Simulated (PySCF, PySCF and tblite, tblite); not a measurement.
# C5H10O3Si: conformers and averaged spectra

Aim: find the conformers of C5H10O3Si (`CC(=O)C1CO[SiH2]OC1`), weigh them, and average their properties.

Programs: PySCF 2.14.0 with density-fitted response routines of our own, and tblite 0.8.0. All values are computed, except where a source is named. Atoms count from 0 throughout.

### Step 1. The starting structure

19 atoms, charge 0, multiplicity 1; geometry from: MMFF94s geometry.

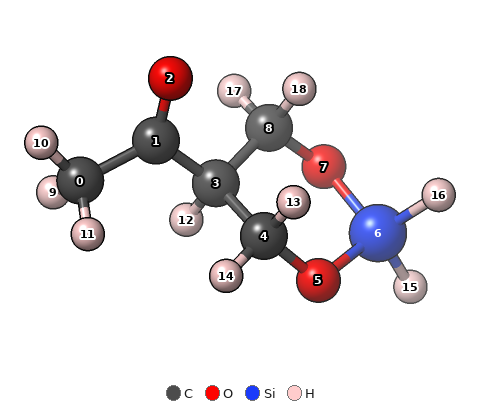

The starting geometry (carbon dark grey, oxygen red, silicon blue, hydrogen pink), atoms numbered.

### Step 2. GFN2-xTB relaxation, conformer 1

The job: settings as JSON, then the geometry in Å.

```
{"job": {"xc": "GFN2-xTB", "basis": "xTB", "kind": "relax"}, "charge": 0, "multiplicity": 1}
C     -2.797800    -0.141000    -0.134500
C     -1.547100     0.663100    -0.338000
O     -1.563800     1.880800    -0.428900
C     -0.241300    -0.105700    -0.352500
C      0.301800    -0.241100     1.089400
O      1.494600    -1.016500     1.139000
Si     2.747400    -0.563700     0.126700
O      2.023600    -0.158100    -1.308000
C      0.803200     0.576200    -1.233500
H     -2.900600    -0.883800    -0.924100
H     -3.674800     0.527000    -0.181900
H     -2.792800    -0.631000     0.844300
H     -0.426800    -1.113800    -0.743800
H      0.482400     0.744900     1.534600
H     -0.438000    -0.732800     1.721200
H      3.681100    -1.694100    -0.049900
H      3.419000     0.630300     0.693400
H      0.406700     0.662500    -2.255800
H      1.013600     1.606000    -0.891300
```

On the command line:

```
> OMP_NUM_THREADS=1 python ens_run.py task.json out
```

The driver reads the study from task.json and runs its stages one after another.

What it wrote:

```text
step      E/eV     max force
  0    -811.55019    1.410
  1    -811.58996    1.576
  2    -811.62541    0.504
  3    -811.64132    0.375
  4    -811.65441    0.312
  5    -811.66395    0.283
  6    -811.67399    0.312
  7    -811.68095    0.206
  8    -811.68605    0.156
  9    -811.69086    0.160
 10    -811.69620    0.179
 11    -811.70100    0.192
 12    -811.70414    0.141
 13    -811.70574    0.107
 14    -811.70694    0.113
 15    -811.70849    0.112
 16    -811.71028    0.106
 17    -811.71217    0.106
 18    -811.71402    0.106
 19    -811.71574    0.122
 20    -811.71725    0.100
 21    -811.71861    0.081
 22    -811.72003    0.099
 23    -811.72157    0.091
 24    -811.72294    0.091
 25    -811.72401    0.082
 26    -811.72495    0.075
 27    -811.72589    0.070
 28    -811.72692    0.083
 29    -811.72795    0.083
 30    -811.72879    0.068
 31    -811.72935    0.050
 32    -811.72969    0.040
 33    -811.72997    0.034
 34    -811.72997    0.034
 35    -811.73010    0.031
 36    -811.73046    0.090
 37    -811.73062    0.076
 38    -811.73089    0.107
 39    -811.73188    0.120
 40    -811.73234    0.071
 41    -811.73302    0.061
 42    -811.73368    0.107
 43    -811.73453    0.133
 44    -811.73529    0.092
 45    -811.73592    0.057
 46    -811.73645    0.055
 47    -811.73695    0.076
 48    -811.73745    0.066
 49    -811.73791    0.050
 50    -811.73830    0.041
 51    -811.73862    0.059
 52    -811.73891    0.052
 53    -811.73917    0.045
 54    -811.73944    0.039
 55    -811.73976    0.052
 56    -811.74015    0.059
 57    -811.74053    0.052
 58    -811.74085    0.035
 59    -811.74108    0.037
 60    -811.74129    0.048
 61    -811.74157    0.051
 62    -811.74195    0.055
 63    -811.74243    0.066
 64    -811.74290    0.053
 65    -811.74333    0.051
 66    -811.74377    0.057
 67    -811.74429    0.067
 68    -811.74488    0.076
 69    -811.74543    0.063
 70    -811.74586    0.043
 71    -811.74619    0.045
 72    -811.74652    0.043
 73    -811.74687    0.050
 74    -811.74715    0.038
 75    -811.74729    0.019
 76    -811.74738    0.018
 77    -811.74744    0.023
 78    -811.74749    0.020
 79    -811.74753    0.013
 80    -811.74757    0.014
 81    -811.74759    0.011
 82    -811.74762    0.010
 83    -811.74764    0.010
 84    -811.74767    0.014
 85    -811.74771    0.018
 86    -811.74775    0.018
 87    -811.74780    0.017
 88    -811.74785    0.014
 89    -811.74789    0.012
 90    -811.74791    0.010
 91    -811.74794    0.010
 92    -811.74795    0.011
 93    -811.74797    0.010
 94    -811.74799    0.009
 95    -811.74801    0.010
 96    -811.74802    0.010
 97    -811.74803    0.008
 98    -811.74804    0.010
 99    -811.74806    0.012
100    -811.74808    0.012
101    -811.74810    0.014
102    -811.74813    0.014
103    -811.74816    0.018
104    -811.74820    0.020
105    -811.74823    0.024
106    -811.74827    0.021
107    -811.74830    0.013
108    -811.74833    0.013
109    -811.74837    0.016
110    -811.74842    0.022
111    -811.74848    0.021
112    -811.74856    0.020
113    -811.74864    0.018
114    -811.74871    0.022
115    -811.74879    0.025
116    -811.74887    0.018
117    -811.74893    0.016
118    -811.74897    0.015
119    -811.74901    0.012
120    -811.74904    0.013
121    -811.74907    0.011
122    -811.74909    0.012
123    -811.74910    0.008
124    -811.74911    0.008
125    -811.74912    0.008
126    -811.74914    0.010
127    -811.74916    0.010
128    -811.74918    0.011
129    -811.74919    0.011
130    -811.74921    0.010
131    -811.74922    0.009
132    -811.74924    0.008
133    -811.74925    0.009
134    -811.74926    0.012
135    -811.74929    0.015
136    -811.74932    0.016
137    -811.74936    0.013
138    -811.74939    0.014
139    -811.74940    0.008
140    -811.74942    0.007
141    -811.74943    0.008
142    -811.74945    0.008
143    -811.74946    0.009
144    -811.74948    0.010
145    -811.74950    0.009
146    -811.74951    0.008
147    -811.74952    0.006
148    -811.74953    0.005
149    -811.74953    0.005
150    -811.74954    0.005
151    -811.74954    0.005
152    -811.74955    0.006
153    -811.74956    0.006
154    -811.74957    0.005
155    -811.74957    0.006
156    -811.74958    0.006
157    -811.74959    0.007
158    -811.74959    0.007
159    -811.74960    0.005
160    -811.74960    0.005
161    -811.74961    0.005
162    -811.74961    0.005
163    -811.74962    0.005
164    -811.74963    0.006
165    -811.74963    0.005
166    -811.74964    0.006
167    -811.74965    0.007
168    -811.74966    0.009
169    -811.74968    0.018
170    -811.74969    0.013
171    -811.74971    0.014
172    -811.74974    0.017
173    -811.74977    0.013
174    -811.74979    0.013
175    -811.74982    0.012
176    -811.74985    0.015
177    -811.74987    0.013
178    -811.74988    0.025
179    -811.74989    0.008
180    -811.74990    0.006
181    -811.74991    0.006
182    -811.74991    0.005
183    -811.74991    0.003
```

It took 1.3 s on 1 thread of Arm Neoverse V2, shared host.

Relaxing gained 0.200 eV and moved the atoms by 0.35 Å on average (rms).

GFN2-xTB relaxation, conformer 2:

The job: settings as JSON, then the geometry in Å.

```
{"job": {"xc": "GFN2-xTB", "basis": "xTB", "kind": "relax"}, "charge": 0, "multiplicity": 1}
C     -2.761000     0.005500     0.103200
C     -1.483700    -0.581300    -0.414400
O     -1.456900    -1.262500    -1.430500
C     -0.221900    -0.272600     0.388800
C      0.196700     1.167900     0.131900
O      1.546000     1.429600     0.491200
Si     2.697300     0.564200    -0.357100
O      1.907200    -0.832300    -0.780300
C      0.907400    -1.303900     0.127500
H     -3.611900    -0.380900    -0.477500
H     -2.745600     1.094000     0.004000
H     -2.922500    -0.276800     1.151000
H     -0.499300    -0.394400     1.464700
H      0.037900     1.454100    -0.927700
H     -0.435600     1.854000     0.717800
H      3.832200     0.243500     0.548800
H      3.107900     1.314300    -1.557500
H      1.390800    -1.574400     1.074000
H      0.505300    -2.238800    -0.265200
```

What it wrote:

```text
step      E/eV     max force
  0    -811.29031    1.781
  1    -811.34228    2.178
  2    -811.38476    0.415
  3    -811.40125    0.354
  4    -811.42590    0.301
  5    -811.43502    0.328
  6    -811.45085    0.301
  7    -811.45695    0.218
  8    -811.46323    0.185
  9    -811.46938    0.194
 10    -811.47616    0.197
 11    -811.48109    0.161
 12    -811.48414    0.121
 13    -811.48610    0.128
 14    -811.48837    0.138
 15    -811.49081    0.118
 16    -811.49272    0.122
 17    -811.49397    0.092
 18    -811.49494    0.078
 19    -811.49596    0.074
 20    -811.49727    0.100
 21    -811.49908    0.120
 22    -811.50148    0.132
 23    -811.50409    0.131
 24    -811.50614    0.091
 25    -811.50748    0.095
 26    -811.50852    0.082
 27    -811.50957    0.075
 28    -811.51062    0.071
 29    -811.51156    0.068
 30    -811.51237    0.058
 31    -811.51306    0.057
 32    -811.51362    0.064
 33    -811.51405    0.053
 34    -811.51441    0.043
 35    -811.51478    0.054
 36    -811.51526    0.069
 37    -811.51591    0.090
 38    -811.51687    0.096
 39    -811.51835    0.101
 40    -811.52053    0.120
 41    -811.52334    0.114
 42    -811.52630    0.118
 43    -811.52893    0.130
 44    -811.53105    0.135
 45    -811.53058    0.245
 46    -811.53493    0.132
 47    -811.53689    0.111
 48    -811.54031    0.133
 49    -811.54303    0.155
 50    -811.54711    0.257
 51    -811.55428    0.201
 52    -811.56350    0.302
 53    -811.57155    0.202
 54    -811.57822    0.314
 55    -811.58790    0.271
 56    -811.59729    0.183
 57    -811.60582    0.277
 58    -811.61486    0.327
 59    -811.62002    0.222
 60    -811.62482    0.160
 61    -811.63010    0.150
 62    -811.63738    0.203
 63    -811.64156    0.209
 64    -811.64646    0.195
 65    -811.65155    0.203
 66    -811.65807    0.193
 67    -811.66449    0.249
 68    -811.66985    0.206
 69    -811.67454    0.176
 70    -811.67862    0.141
 71    -811.68257    0.142
 72    -811.68735    0.130
 73    -811.69241    0.154
 74    -811.69674    0.146
 75    -811.69963    0.164
 76    -811.70226    0.128
 77    -811.70464    0.112
 78    -811.70844    0.127
 79    -811.71096    0.119
 80    -811.71368    0.100
 81    -811.71504    0.083
 82    -811.71601    0.070
 83    -811.71671    0.053
 84    -811.71728    0.049
 85    -811.71774    0.056
 86    -811.71814    0.049
 87    -811.71853    0.048
 88    -811.71899    0.042
 89    -811.71957    0.063
 90    -811.72051    0.085
 91    -811.72186    0.098
 92    -811.72347    0.104
 93    -811.72508    0.088
 94    -811.72658    0.086
 95    -811.72812    0.095
 96    -811.72973    0.103
 97    -811.73121    0.118
 98    -811.73196    0.242
 99    -811.73334    0.104
100    -811.73423    0.088
101    -811.73594    0.077
102    -811.73700    0.096
103    -811.73891    0.180
104    -811.74042    0.143
105    -811.74181    0.200
106    -811.74221    0.154
107    -811.74296    0.048
108    -811.74329    0.083
109    -811.74371    0.083
110    -811.74413    0.064
111    -811.74474    0.061
112    -811.74526    0.040
113    -811.74563    0.039
114    -811.74563    0.039
115    -811.74575    0.034
116    -811.74604    0.029
117    -811.74608    0.036
118    -811.74614    0.015
119    -811.74618    0.014
120    -811.74622    0.016
121    -811.74627    0.018
122    -811.74632    0.021
123    -811.74639    0.020
124    -811.74647    0.021
125    -811.74656    0.026
126    -811.74668    0.027
127    -811.74682    0.036
128    -811.74698    0.036
129    -811.74712    0.024
130    -811.74721    0.018
131    -811.74728    0.018
132    -811.74734    0.017
133    -811.74742    0.020
134    -811.74749    0.019
135    -811.74756    0.019
136    -811.74763    0.020
137    -811.74770    0.022
138    -811.74779    0.031
139    -811.74792    0.034
140    -811.74809    0.033
141    -811.74824    0.030
142    -811.74836    0.024
143    -811.74845    0.021
144    -811.74853    0.022
145    -811.74862    0.025
146    -811.74871    0.020
147    -811.74877    0.022
148    -811.74884    0.024
149    -811.74891    0.020
150    -811.74898    0.028
151    -811.74905    0.020
152    -811.74911    0.016
153    -811.74914    0.012
154    -811.74917    0.010
155    -811.74919    0.009
156    -811.74920    0.007
157    -811.74921    0.006
158    -811.74922    0.009
159    -811.74923    0.008
160    -811.74923    0.006
161    -811.74924    0.004
162    -811.74924    0.003
```

It took 1.1 s on 1 thread of Arm Neoverse V2, shared host.

Gain 0.459 eV; displacement 0.82 Å root mean square.

### Step 3. GFN2-xTB relaxation, conformer 3

The job: settings as JSON, then the geometry in Å.

```
{"job": {"xc": "GFN2-xTB", "basis": "xTB", "kind": "relax"}, "charge": 0, "multiplicity": 1}
C     -2.398800     0.397000    -0.754700
C     -1.624700    -0.853400    -0.495900
O     -2.190800    -1.933700    -0.302600
C     -0.108600    -0.767300    -0.407200
C      0.310700    -0.271300     0.992600
O      1.723100    -0.257300     1.160300
Si     2.646600     0.503100    -0.005400
O      1.934900     0.120000    -1.451000
C      0.507400     0.100100    -1.494200
H     -3.475700     0.202300    -0.588400
H     -2.267000     0.713100    -1.791500
H     -2.102900     1.189100    -0.066600
H      0.286800    -1.788600    -0.519400
H     -0.082200     0.732700     1.186800
H     -0.107800    -0.916900     1.761400
H      4.040200     0.017700     0.047700
H      2.555900     1.967100     0.201100
H      0.206800    -0.285400    -2.479800
H      0.136200     1.141000    -1.439900
```

What it wrote:

```text
step      E/eV     max force
  0    -811.46320    2.254
  1    -811.50176    2.753
  2    -811.55614    0.552
  3    -811.57019    0.441
  4    -811.58918    0.286
  5    -811.59603    0.279
  6    -811.60602    0.263
  7    -811.61053    0.207
  8    -811.61530    0.163
  9    -811.61965    0.175
 10    -811.62515    0.196
 11    -811.62992    0.213
 12    -811.63310    0.156
 13    -811.63468    0.112
 14    -811.63589    0.117
 15    -811.63769    0.132
 16    -811.64012    0.152
 17    -811.64291    0.129
 18    -811.64545    0.117
 19    -811.64743    0.127
 20    -811.64887    0.100
 21    -811.64999    0.085
 22    -811.65107    0.094
 23    -811.65220    0.087
 24    -811.65321    0.070
 25    -811.65404    0.074
 26    -811.65487    0.060
 27    -811.65581    0.086
 28    -811.65686    0.086
 29    -811.65794    0.080
 30    -811.65895    0.077
 31    -811.65989    0.074
 32    -811.66083    0.086
 33    -811.66192    0.085
 34    -811.66320    0.085
 35    -811.66449    0.083
 36    -811.66552    0.080
 37    -811.66630    0.070
 38    -811.66702    0.065
 39    -811.66777    0.068
 40    -811.66861    0.078
 41    -811.66950    0.074
 42    -811.67032    0.054
 43    -811.67100    0.063
 44    -811.67150    0.053
 45    -811.67189    0.044
 46    -811.67220    0.053
 47    -811.67257    0.060
 48    -811.67301    0.050
 49    -811.67364    0.044
 50    -811.67390    0.044
 51    -811.67428    0.040
 52    -811.67451    0.035
 53    -811.67451    0.035
 54    -811.67460    0.034
 55    -811.67480    0.032
 56    -811.67488    0.031
 57    -811.67502    0.045
 58    -811.67513    0.043
 59    -811.67524    0.027
 60    -811.67535    0.027
 61    -811.67546    0.032
 62    -811.67560    0.039
 63    -811.67574    0.038
 64    -811.67584    0.020
 65    -811.67590    0.016
 66    -811.67594    0.016
 67    -811.67599    0.020
 68    -811.67604    0.017
 69    -811.67609    0.016
 70    -811.67613    0.016
 71    -811.67618    0.016
 72    -811.67622    0.019
 73    -811.67627    0.015
 74    -811.67632    0.019
 75    -811.67636    0.020
 76    -811.67641    0.019
 77    -811.67646    0.018
 78    -811.67650    0.018
 79    -811.67654    0.019
 80    -811.67658    0.017
 81    -811.67662    0.015
 82    -811.67666    0.013
 83    -811.67668    0.012
 84    -811.67670    0.015
 85    -811.67672    0.013
 86    -811.67675    0.012
 87    -811.67678    0.013
 88    -811.67680    0.011
 89    -811.67683    0.009
 90    -811.67685    0.008
 91    -811.67686    0.009
 92    -811.67687    0.008
 93    -811.67689    0.007
 94    -811.67690    0.007
 95    -811.67691    0.008
 96    -811.67692    0.009
 97    -811.67693    0.008
 98    -811.67694    0.006
 99    -811.67695    0.006
100    -811.67696    0.008
101    -811.67697    0.009
102    -811.67698    0.009
103    -811.67700    0.009
104    -811.67701    0.010
105    -811.67703    0.010
106    -811.67705    0.011
107    -811.67707    0.008
108    -811.67708    0.007
109    -811.67708    0.007
110    -811.67709    0.006
111    -811.67710    0.005
112    -811.67710    0.004
```

Run time: 0.76 s. Hardware: 1 thread of Arm Neoverse V2, shared host.

Relaxing gained 0.214 eV and moved the atoms by 0.25 Å on average (rms).

**GFN2-xTB relaxation, conformer 4**

The job: settings as JSON, then the geometry in Å.

```
{"job": {"xc": "GFN2-xTB", "basis": "xTB", "kind": "relax"}, "charge": 0, "multiplicity": 1}
C     -1.823200     0.992800     0.511300
C     -1.616600     0.071600    -0.663400
O     -2.527200    -0.192800    -1.426900
C     -0.241800    -0.549600    -0.881500
C      0.145300    -1.501700     0.278500
O      0.658100    -0.854600     1.429300
Si     1.889000     0.251800     1.206100
O      1.357400     1.185300    -0.054500
C      0.827300     0.495400    -1.192100
H     -2.874300     1.340300     0.509300
H     -1.187600     1.868700     0.427000
H     -1.661500     0.468400     1.455300
H     -0.368700    -1.174400    -1.763800
H     -0.721700    -2.084000     0.586900
H      0.887800    -2.218200    -0.079800
H      3.118300    -0.462200     0.819200
H      2.070500     1.078900     2.425200
H      1.654400     0.028500    -1.738300
H      0.404700     1.265000    -1.855300
```

What it wrote:

```text
step      E/eV     max force
  0    -811.48123    0.912
  1    -811.53311    0.888
  2    -811.55756    0.509
  3    -811.57150    0.356
  4    -811.58716    0.294
  5    -811.59491    0.286
  6    -811.60258    0.267
  7    -811.60797    0.217
  8    -811.61290    0.171
  9    -811.61763    0.166
 10    -811.62216    0.224
 11    -811.62591    0.213
 12    -811.62879    0.146
 13    -811.63097    0.151
 14    -811.63346    0.204
 15    -811.63715    0.206
 16    -811.64210    0.152
 17    -811.64794    0.199
 18    -811.65417    0.204
 19    -811.66042    0.225
 20    -811.66657    0.187
 21    -811.67288    0.178
 22    -811.67950    0.171
 23    -811.68591    0.147
 24    -811.68982    0.108
 25    -811.69163    0.091
 26    -811.69281    0.088
 27    -811.69362    0.087
 28    -811.69452    0.071
 29    -811.69554    0.071
 30    -811.69660    0.071
 31    -811.69763    0.075
 32    -811.69877    0.096
 33    -811.70026    0.117
 34    -811.70241    0.124
 35    -811.70472    0.099
 36    -811.70659    0.087
 37    -811.70786    0.070
 38    -811.70880    0.059
 39    -811.70947    0.058
 40    -811.70988    0.036
 41    -811.70988    0.036
 42    -811.71001    0.030
 43    -811.71017    0.021
 44    -811.71021    0.026
 45    -811.71028    0.019
 46    -811.71035    0.017
 47    -811.71039    0.015
 48    -811.71043    0.013
 49    -811.71046    0.011
 50    -811.71048    0.011
 51    -811.71050    0.013
 52    -811.71052    0.011
 53    -811.71054    0.008
 54    -811.71055    0.007
 55    -811.71056    0.006
 56    -811.71056    0.006
 57    -811.71057    0.004
 58    -811.71057    0.005
 59    -811.71058    0.005
 60    -811.71058    0.005
 61    -811.71058    0.006
 62    -811.71059    0.006
 63    -811.71059    0.006
 64    -811.71060    0.005
 65    -811.71060    0.005
 66    -811.71061    0.005
 67    -811.71061    0.003
```

Run time: 0.46 s. Hardware: 1 thread of Arm Neoverse V2, shared host.

Relaxing gained 0.229 eV and moved the atoms by 0.26 Å on average (rms).

[end of part 1 of 4]
